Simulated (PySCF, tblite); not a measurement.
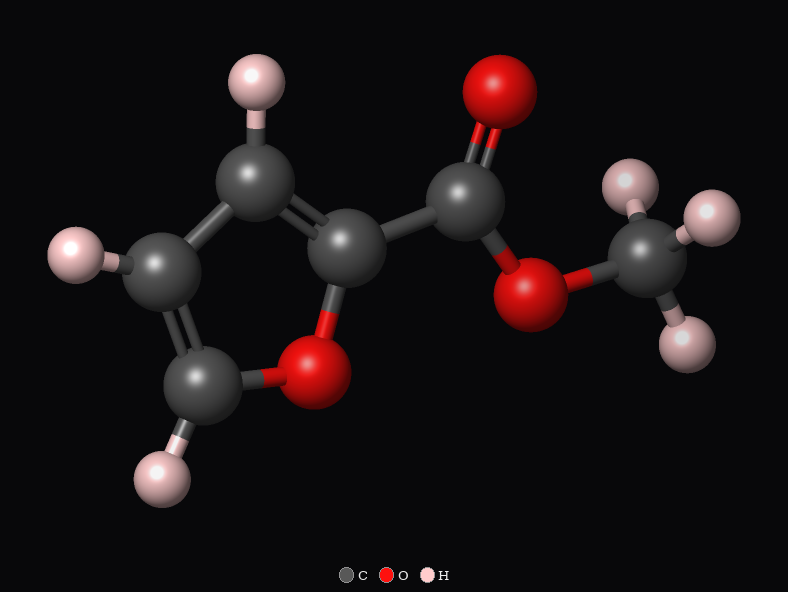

Ball-and-stick drawing of a structure. Multiple sticks mark multiple bonds (one Kekulé form).

Computed geometry: GFN2-xTB optimisation. A GFN2-xTB frequency run at this geometry shows a minimum.

Give the formula.

Answer. C₆H₆O₃, 15 atoms: 6 carbon, 6 hydrogen and 3 oxygen.

What is its SMILES?

Answer. COC(=O)c1ccco1

How many bonds of each kind are drawn?

Answer. 6 C–H, 5 C–O, 4 C–C.

Does it have rings?

Answer. Independent rings (smallest set): 1 of 5 members, 1 of them aromatic.

More results for the same structure follow; atom numbers are the same in all pictures, views and colours differ.

## Symmetry

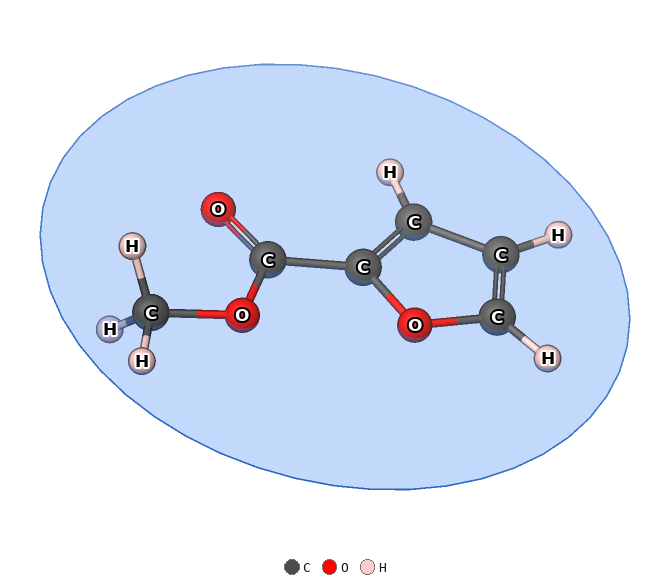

All proper rotation axes (lines) and mirror planes (discs) of the structure are drawn in. Depth is shown by fading: the farther an atom, the more it takes the colour of the background. A GFN2-xTB frequency run at this geometry shows a minimum.

Name the symmetry elements and the point group.

Answer. It has 1 mirror plane. Point group Cs. The group has 2 operations. The geometry is achiral, and symmetry allows a dipole moment.

## Ring current

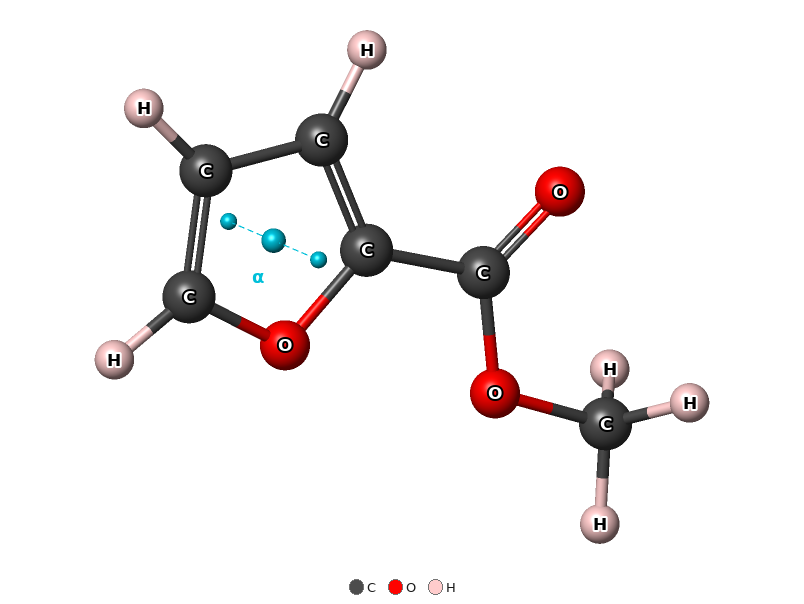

The small points mark where nucleus-independent chemical shifts (NICS) were computed: at the centre of each lettered ring and 1 Å above and below it. A GFN2-xTB frequency run at this geometry shows a minimum. Method: GIAO PBE0/pcSseg-1 NMR shielding, non-relativistic, gas phase (PySCF 2.14.0).

Give NICS(0), NICS(1) and the out-of-plane component NICS(1)zz for each ring (means of the two sides).

```tsv
ring	members	NICS(0)	NICS(1)	NICS(1)zz
α	C4O	−11.9	−10.6	−26.4
```

Values in ppm.

What do the values say about the ring currents?

Answer. Ring α: diatropic, as in an aromatic ring. NICS is one index among several.

## Quadrupole coupling

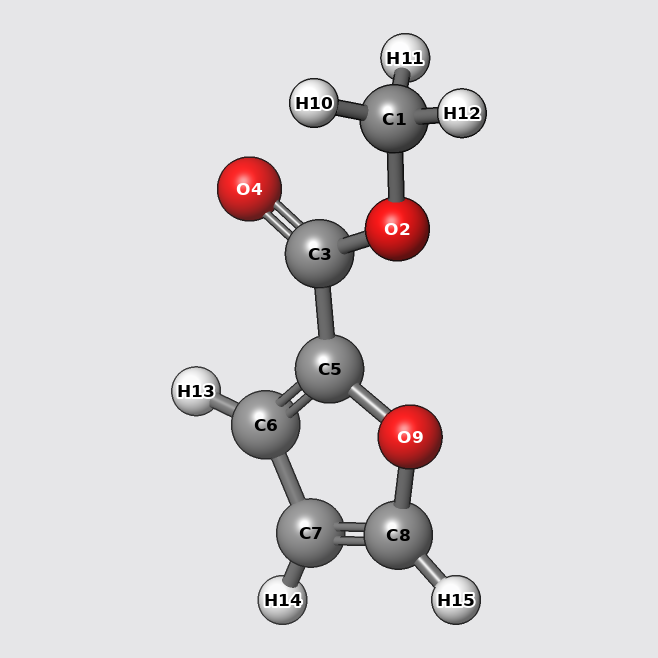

A GFN2-xTB frequency run at this geometry shows a minimum. Electric field gradients from the ground-state density, PBE0/pcSseg-1 (PySCF 2.14.0), non-relativistic apart from any core potentials.

Give the largest field-gradient component, the quadrupole coupling constant and the asymmetry for 17O at O2 (Q = −25.6 mb), 17O at O4 (Q = −25.6 mb), 17O at O9 (Q = −25.6 mb), 2H at H10 (Q = 2.86 mb), 2H at H12 (Q = 2.86 mb), 2H at H13 (Q = 2.86 mb), 2H at H14 (Q = 2.86 mb).

| atom | V_zz (a.u.) | e²qQ/h (MHz) | η |
| --- | --- | --- | --- |
| O2 | 1.752 | −10.54 | 0.39 |
| O4 | −1.537 | 9.25 | 0.04 |
| O9 | 1.433 | −8.62 | 0.06 |
| H10 | 0.296 | 0.199 | 0.10 |
| H12 | 0.307 | 0.206 | 0.08 |
| H13 | 0.347 | 0.233 | 0.04 |
| H14 | 0.349 | 0.235 | 0.06 |

## Charges

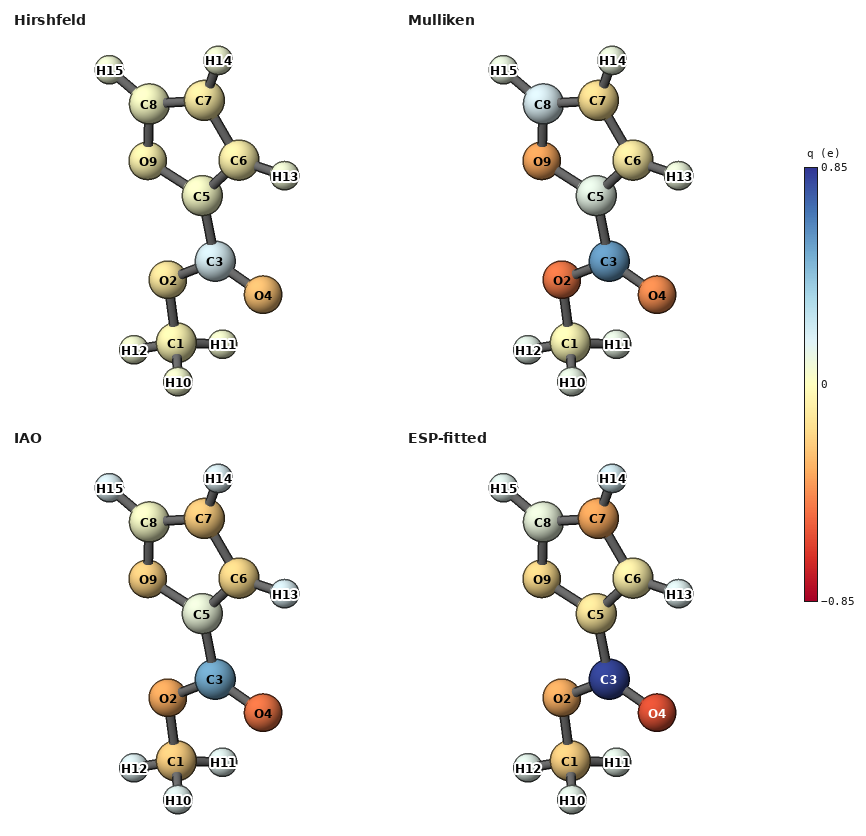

Atomic charges of one calculation by 4 schemes, on one colour scale. A GFN2-xTB frequency run at this geometry shows a minimum. Method: PBE0/pcSseg-1 (PySCF 2.14.0).

On which atom do the schemes disagree most?

Answer. On C3 (from 0.19 to 0.80 e).

List the charges (e), one line for each set of equivalent atoms.

| atom | Hirshfeld | Mulliken | IAO | ESP-fitted |
| --- | --- | --- | --- | --- |
| C1 | −0.03 | −0.02 | −0.21 | −0.21 |
| O2 | −0.11 | −0.47 | −0.33 | −0.32 |
| C3 | 0.19 | 0.54 | 0.50 | 0.80 |
| O4 | −0.27 | −0.42 | −0.48 | −0.57 |
| C5 | 0.03 | 0.12 | 0.09 | −0.11 |
| C6 | −0.06 | −0.09 | −0.18 | −0.07 |
| C7 | −0.08 | −0.15 | −0.22 | −0.34 |
| C8 | 0.03 | 0.17 | 0.03 | 0.10 |
| O9 | −0.05 | −0.35 | −0.21 | −0.18 |
| H10, H11 | 0.05 | 0.12 | 0.15 | 0.13 |
| H12 | 0.06 | 0.13 | 0.16 | 0.14 |
| H13 | 0.07 | 0.09 | 0.18 | 0.16 |
| H14 | 0.06 | 0.10 | 0.17 | 0.20 |
| H15 | 0.07 | 0.10 | 0.18 | 0.14 |

## NMR shielding

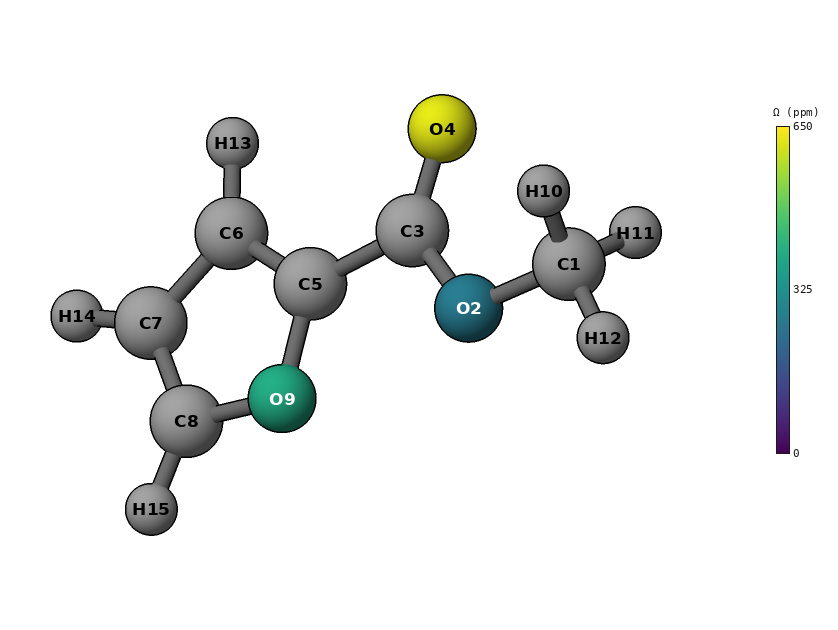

The O atoms are coloured by the span of their shielding tensor. A GFN2-xTB frequency run at this geometry shows a minimum. Level of theory: GIAO PBE0/pcSseg-1 NMR shielding, non-relativistic, gas phase (PySCF 2.14.0). Principal shieldings σ11 ≤ σ22 ≤ σ33, span Ω = σ33 − σ11, skew κ = 3(σiso − σ22)/Ω.

Which O atom has the most anisotropic shielding?

Answer. O4, with a span of 617 ppm.

Give the shielding tensors of the O atoms.

```tsv
atom	σ11	σ22	σ33	σiso	Ω	κ
O2	−22.0	243.6	244.4	155.3	266.4	−0.99
O4	−303.0	−212.1	314.4	−66.9	617.3	0.71
O9	−134.9	−40.4	261.0	28.6	396.0	0.52
```

Shieldings and span in ppm.

Mulliken values depend strongly on the basis set and can even reverse the polarity of a bond.

One of the runs behind this, the PBE0/pcSseg-1 NMR shielding run (15 atoms in its input), took 26 s (wall time) on one thread (processor not recorded).
